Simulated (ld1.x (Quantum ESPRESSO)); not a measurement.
# An ultrasoft potential for B, from input to tests

Do these settings give a usable potential? It is generated, then checked for transferability, scattering, ghosts and hardness.

Method: ld1.x (Quantum ESPRESSO) 7.5, PBE, scalar-relativistic.

## 1. The design

The settings as typed:

```
element                 : boron (B, Z = 5)
type                    : ultrasoft
frozen core             : [He]
valence charge          : 3
reference configuration : 2s2 2p1
partial waves           : 2s (bound): rcut 1.25, rcutus 1.70 bohr; 2s channel at -0.25 Ry: rcut 1.25, rcutus 1.70 bohr; 2p (bound): rcut 3.35, rcutus 4.05 bohr; 2p channel at 0.4 Ry: rcut 3.35, rcutus 4.05 bohr; 3d channel at 0.4 Ry: rcut 4.15, rcutus 4.60 bohr; 3d channel at 3.1 Ry: rcut 4.15, rcutus 4.60 bohr
local potential         : all-electron potential smoothed inside 3.35 bohr (lloc = -1)
core correction         : a·sin(br)/r model core inside 1.10 bohr
augmentation charge     : PSQ, radius 0.95 bohr
```

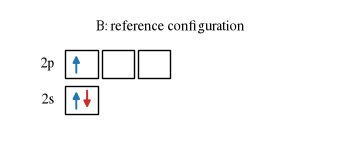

The outer shells as boxes. The arrows follow Hund's rule for the drawing; the calculation itself is spin-unpolarised.

An earlier all-electron run gives the scale for the radii.

All-electron outer shells of the reference configuration (PBE, scalar-relativistic, ld1.x):

| shell | level (eV) | outermost node (bohr) | outermost maximum (bohr) |
| --- | --- | --- | --- |
| 1s | -180.59 | – | 0.21 |
| 2s | -9.44 | 0.46 | 1.52 |
| 2p | -3.61 | – | 1.57 |

## 2. The generation run

Input file B.in:

```
 &input
   title='B', zed=5., rel=1, dft='PBE', iswitch=3,
   config='[He] 2s2 2p1 3d-2',
   nld=3, rlderiv=5.00, eminld=-3.0, emaxld=5.0, deld=0.02
 /
 &inputp
   pseudotype=3, tm=.true., lloc=-1, rcloc=3.35,
   nlcc=.true., rcore=1.10,
   which_augfun='PSQ', rmatch_augfun=0.95,
   file_pseudopw='B.UPF', file_wfcaegen='ae.wfc', file_wfcncgen='nc.wfc', file_beta='beta', file_chi='chi', file_wfcusgen='us.wfc'
 /
6
2S  1  0   2.00   0.00  1.25  1.70  0.0
2S  1  0   0.00  -0.25  1.25  1.70  0.0
2P  2  1   1.00   0.00  3.35  4.05  0.0
2P  2  1   0.00   0.40  3.35  4.05  0.0
3D  3  2  -2.00   0.40  4.15  4.60  0.0
3D  3  2  -2.00   3.10  4.15  4.60  0.0
 &test
   configts(1)='2s2 2p1'
 /
```

Run with:

```sh
ld1.x < B.in > B.out
```

The output, B.out (without the banner and most projector matrices):

```text
     Program LD1 v.7.5
     --------------------------- All-electron run ----------------------------

     B
     scalar relativistic calculation

     atomic number is  5.00
     dft =PBE   lsd =0 sic =0 latt =0  beta=0.20 tr2=1.0E-14
     Exchange-correlation= PBE
                           (   1   4   3   4   0   0   0)
     mesh =1059 r(mesh) = 101.04461 a.u. xmin = -7.00 dx = 0.01250
     1 Ry =  13.60569312 eV, c = 137.03599908

     n l     nl                  e(Ry)          e(Ha)          e(eV)
     1 0     1S 1( 2.00)       -13.2731        -6.6366      -180.5900
     2 0     2S 1( 2.00)        -0.6941        -0.3470        -9.4431
     2 1     2P 1( 1.00)        -0.2651        -0.1326        -3.6070

     final scf error:  7.5E-15 reached in  32 iterations

     Etot =     -49.206684 Ry,     -24.603342 Ha,    -669.491037 eV

     Ekin =      49.037301 Ry,      24.518651 Ha,     667.186471 eV
     Encl =    -113.771076 Ry,     -56.885538 Ha,   -1547.934352 eV
     Eh   =      23.125741 Ry,      11.562870 Ha,     314.641731 eV
     Exc  =      -7.598649 Ry,      -3.799325 Ha,    -103.384887 eV

     normalization and overlap integrals

     s(1S/1S) =  1.000000  <r> =   0.3294  <r2> =    0.1474  r(max) =   0.2103
     s(2S/2S) =  1.000000  <r> =   1.9516  <r2> =    4.5978  r(max) =   1.5152
     s(2P/2P) =  1.000000  <r> =   2.3015  <r2> =    6.8902  r(max) =   1.5731

     ------------------------ End of All-electron run ------------------------

     --------------------- Generating US pseudopotential ---------------------

      Generating local potential from pseudized AE potential:
      Matching radius rcloc =   3.3500

      Local pseudo, rcloc= 3.372 Estimated cut-off energy=     2.15 Ry

      Computing core charge for nlcc:

       r > 1.11 : true rho core
       r < 1.11 : rho core = a sin(br)/r    a=   0.13  b=   2.52

      Integrated core pseudo-charge :   0.07
      Wfc-us  2S rcutus= 1.717  Estimated cut-off energy=    15.49 Ry
      Wfc-us  2S rcutus= 1.717  Estimated cut-off energy=    16.45 Ry
      Wfc-us  2P rcutus= 4.017  Estimated cut-off energy=     5.07 Ry
      Wfc-us  2P rcutus= 4.017  Estimated cut-off energy=    10.36 Ry
      Wfc-us  3D rcutus= 4.552  Estimated cut-off energy=     5.41 Ry
      Wfc-us  3D rcutus= 4.552  Estimated cut-off energy=     8.37 Ry

     Q pseudized with Bessel functions
     Expected ecutrho=     381.2462 due to l1=  2   l2=  2

     ------------------- End of pseudopotential generation -------------------

     [... the all-electron block is printed once more ...]


     Computing logarithmic derivative in   4.99947
     Computing logarithmic derivative in   4.99947
     Computing the partial wave expansion
     R is outside the sphere for l=    0 j= 0.00
     R is outside the sphere for l=    0 j= 0.00
     R is outside the sphere for l=    1 j= 0.00
     R is outside the sphere for l=    1 j= 0.00
     R is outside the sphere for l=    2 j= 0.00
     R is outside the sphere for l=    2 j= 0.00

     ---------------------- Testing the pseudopotential ----------------------

     B
     scalar relativistic calculation

     atomic number is  5.00   valence charge is  3.00
     dft =PBE   lsd =0 sic =0 latt =0  beta=0.20 tr2=1.0E-14
     mesh =1059 r(mesh) = 101.04461 xmin = -7.00 dx = 0.01250

     n l     nl             e AE (Ry)        e PS (Ry)    De AE-PS (Ry)
     1 0     2S   1( 2.00)       -0.69405       -0.69405       -0.00000
     2 1     2P   1( 1.00)       -0.26511       -0.26511        0.00000

     eps = 2.4E-16  iter =  3

     Etot =     -49.206684 Ry,     -24.603342 Ha,    -669.491037 eV
     Etotps =    -5.230718 Ry,      -2.615359 Ha,     -71.167538 eV

     Ekin =       1.610024 Ry,       0.805012 Ha,      21.905487 eV
     Encl =      -8.804352 Ry,      -4.402176 Ha,    -119.789314 eV
     Ehrt =       3.993888 Ry,       1.996944 Ha,      54.339614 eV
     Ecxc =      -1.670841 Ry,      -0.835421 Ha,     -22.732951 eV
     (Ecc =      -0.031182 Ry,      -0.015591 Ha,      -0.424247 eV)
     Epseu=      -0.359436 Ry,      -0.179718 Ha,      -4.890374 eV

     ---------------------- End of pseudopotential test ----------------------
```

Wall time 1.2 s (1 thread of Neoverse-V2, shared host). (Generation and the later configuration tests together.)

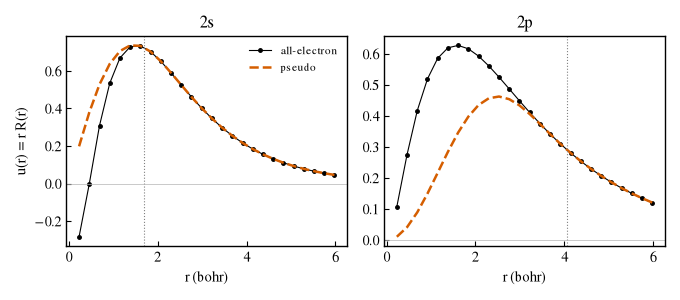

Bound waves of the atom and their pseudo partners (2s, 2p), with the matching radii dotted. The curves join 26 sampled radii.

## 3. Testing the new file in other configurations

Input file B.test.in:

```
 &input
   title='B', zed=5., rel=1, dft='PBE', iswitch=2,
   config='[He] 2s2 2p1 3d-2'
 /
 &test
   file_pseudo='B.UPF', nconf=8,
   configts(1)='2s2 2p1',
   configts(2)='2s2 2p0',
   configts(3)='2s1 2p0',
   configts(4)='2s2 2p0.5',
   configts(5)='2s2 2p1.3',
   configts(6)='2s1 2p1',
   configts(7)='2s1 2p2',
   configts(8)='2s0 2p3'
 /
```

Run with:

```sh
ld1.x < B.test.in > B.test.out
```

B.test.out, the pseudopotential blocks, each with the warnings that came before it:

```text
     ---------------------- Testing the pseudopotential ----------------------

     B
     scalar relativistic calculation

     atomic number is  5.00   valence charge is  3.00
     dft =PBE   lsd =0 sic =0 latt =0  beta=0.20 tr2=1.0E-14
     mesh =1059 r(mesh) = 101.04461 xmin = -7.00 dx = 0.01250

     n l     nl             e AE (Ry)        e PS (Ry)    De AE-PS (Ry)
     1 0     2S   1( 2.00)       -0.69405       -0.69405       -0.00000
     2 1     2P   1( 1.00)       -0.26511       -0.26511        0.00000

     eps = 2.4E-16  iter =  3

     Etot =     -49.206684 Ry,     -24.603342 Ha,    -669.491038 eV
     Etotps =    -5.230718 Ry,      -2.615359 Ha,     -71.167538 eV

     Ekin =       1.610024 Ry,       0.805012 Ha,      21.905487 eV
     Encl =      -8.804352 Ry,      -4.402176 Ha,    -119.789314 eV
     Ehrt =       3.993888 Ry,       1.996944 Ha,      54.339614 eV
     Ecxc =      -1.670841 Ry,      -0.835421 Ha,     -22.732951 eV
     (Ecc =      -0.031182 Ry,      -0.015591 Ha,      -0.424247 eV)
     Epseu=      -0.359436 Ry,      -0.179718 Ha,      -4.890374 eV

     ---------------------- End of pseudopotential test ----------------------

     ---------------------- Testing the pseudopotential ----------------------

     B
     [...]
     n l     nl             e AE (Ry)        e PS (Ry)    De AE-PS (Ry)
     1 0     2S   1( 2.00)       -1.43403       -1.43593        0.00190
     2 1     2P   1( 0.00)       -0.98227       -0.97625       -0.00602  !

     eps = 8.7E-15  iter = 11

     Etot =     -48.602552 Ry,     -24.301276 Ha,    -661.271411 eV
     Etotps =    -4.627405 Ry,      -2.313702 Ha,     -62.959050 eV
     dEtot_ae =       0.604131 Ry
     dEtot_ps =       0.603313 Ry,   Delta E=       0.000819 Ry

     [...]
     ---------------------- End of pseudopotential test ----------------------

     Warning: n=2, l=1 expected 0 nodes, found 1
     ---------------------- Testing the pseudopotential ----------------------

     B
     [...]
     n l     nl             e AE (Ry)        e PS (Ry)    De AE-PS (Ry)
     1 0     2S   1( 1.00)       -2.31339       -2.31266       -0.00073
     2 1     2P   1( 0.00)       -1.87356       -1.85702       -0.01654  !

     eps = 1.9E-17  iter = 14

     Etot =     -46.734041 Ry,     -23.367020 Ha,    -635.849013 eV
     Etotps =    -2.757251 Ry,      -1.378626 Ha,     -37.514315 eV
     dEtot_ae =       2.472643 Ry
     dEtot_ps =       2.473466 Ry,   Delta E=      -0.000823 Ry

     [...]
     ---------------------- End of pseudopotential test ----------------------

     ---------------------- Testing the pseudopotential ----------------------

     B
     [...]
     n l     nl             e AE (Ry)        e PS (Ry)    De AE-PS (Ry)
     1 0     2S   1( 2.00)       -1.03851       -1.03974        0.00123
     2 1     2P   1( 0.50)       -0.59442       -0.59449        0.00007

     eps = 7.3E-16  iter = 14

     Etot =     -48.994466 Ry,     -24.497233 Ha,    -666.603665 eV
     Etotps =    -5.018463 Ry,      -2.509232 Ha,     -68.279669 eV
     dEtot_ae =       0.212218 Ry
     dEtot_ps =       0.212254 Ry,   Delta E=      -0.000037 Ry

     [...]
     ---------------------- End of pseudopotential test ----------------------

     ---------------------- Testing the pseudopotential ----------------------

     B
     [...]
     n l     nl             e AE (Ry)        e PS (Ry)    De AE-PS (Ry)
     1 0     2S   1( 2.00)       -0.51890       -0.51888       -0.00002
     2 1     2P   1( 1.30)       -0.10161       -0.10234        0.00074

     eps = 8.7E-15  iter = 16

     Etot =     -49.260950 Ry,     -24.630475 Ha,    -670.229365 eV
     Etotps =    -5.285054 Ry,      -2.642527 Ha,     -71.906823 eV
     dEtot_ae =      -0.054266 Ry
     dEtot_ps =      -0.054336 Ry,   Delta E=       0.000070 Ry

     [...]
     ---------------------- End of pseudopotential test ----------------------
```

3 tests gave no usable energy difference (2s1 2p1; 2s1 2p2; 2s0 2p3); the test run stopped with "negative rho".

The tests as a table, with energies relative to 2s2 2p1. A star marks tests that logged a warning. The frozen-core shift comes from a second all-electron run, not shown, with the core orbitals held at their reference shape; it is that run's ΔE less the relaxed one.

| valence configuration | charge | ΔE all-electron (eV) | error AE − PS (meV) | frozen-core shift (meV) |
| --- | --- | --- | --- | --- |
| 2s2 2p0 | +1 | 8.220 | +11 | +0.3 |
| 2s1 2p0 * | +2 | 33.642 | -11 | +5.5 |
| 2s2 2p0.5 | +0.5 | 2.887 | -0.5 | 0.0 |
| 2s2 2p1.3 | -0.3 | -0.738 | +1.0 | 0.0 |

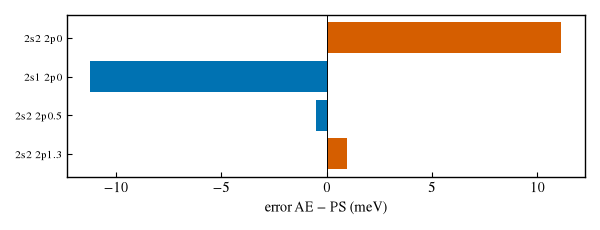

Error of the potential in each test configuration.

## 4. Logarithmic derivatives

Taken from the files of the generation run. The phase is arctan(r·u′/u) with u = r·R, unwrapped, with energies in Ry. A pole is an energy at which the radial function vanishes at the test radius. The pseudo phase is shifted by a multiple of π to meet the all-electron one at the reference energy. Levels narrower than the energy grid can be missing from the poles. Left out: s, where the overlap operator is not positive , so their phases aren't trusted. The last column is the largest difference on the grid between −1 and +1 Ry.

```tsv
channel	radius (bohr)	reference (Ry)	poles AE	poles PS	window around the reference with phases within 0.05 rad (Ry)	largest difference near zero (rad)
p	5.00	-0.27	-0.22, 1.02, 3.06	-0.22, 1.00, 3.09	below 1.5	0.003
d	5.00	0.40	0.82, 2.46, 4.98	0.81, 2.47	below 3.5	0.000
```

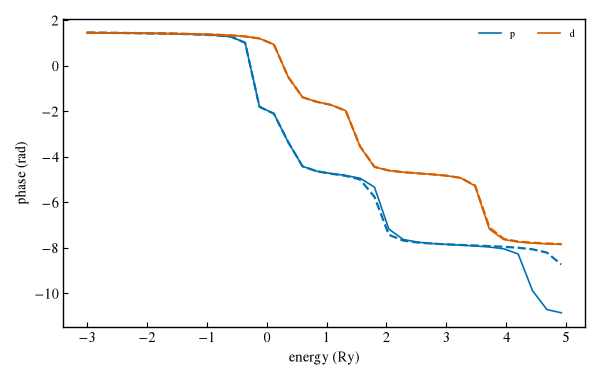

All-electron (solid) and pseudo (dashed) phases against energy.

## 5. Plane-wave convergence, by spherical Bessel functions

This step uses the generator's waves and projectors in a separate script. Basis: spherical Bessel functions vanishing at 20 bohr, q² up to the cutoff; potential fixed at the reference.

No cutoffs are read. The overlap operator is not positive in s (lowest eigenvalue -1.411), so the test is not defined there. The ghost test is not conclusive.

## 6. What came out

| quantity | value |
| --- | --- |
| cutoffs | not determined |
| bound ghosts | not determined |
| largest test error (AE − PS) | -11 meV, for 2s1 2p0 (this test logged a warning) (3 tests unsolved) |
| largest phase difference near zero energy, channels read | 0.003 rad |
| lowest eigenvalue of the overlap (Bessel basis) | -1.411 (s) |
| density cutoff estimated by the generator | 381 Ry |

The overlap operator is not positive definite in s, so a plane-wave run would break down once the basis is large enough. The worst unpolarised test, 2s1 2p0, is off by 11 meV on 33.6 eV; by total energies transferability rates as good where solved. The test run broke off, so later configurations gave nothing; the verdict rests on few tests. No cutoffs are read. Ghosts could not be judged. Near zero energy the phases of the channels with partial waves that could be evaluated agree within 0.003 rad.
